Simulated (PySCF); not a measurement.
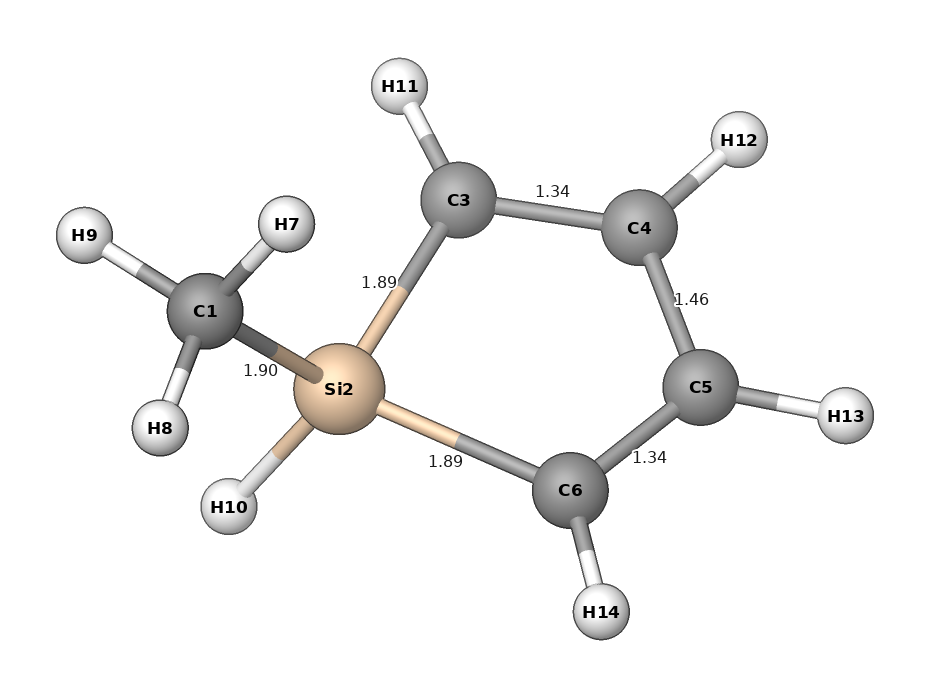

Bond lengths are marked in Å; every bond is drawn as one stick. The computed structure is the end point of a GFN2-xTB optimisation. No frequency run is at hand to confirm it as a minimum.

Assign a bond order to each marked bond.

C1–Si2 single; Si2–C3 single; Si2–C6 single; C3–C4 double; C4–C5 single; C5–C6 double.

Give the structure as SMILES.

C[SiH]1C=CC=C1

Cost: the TDDFT CAM-B3LYP/def2-SVPD run behind this (14 atoms in its input) needed 45 s of wall time on one thread (processor not recorded).
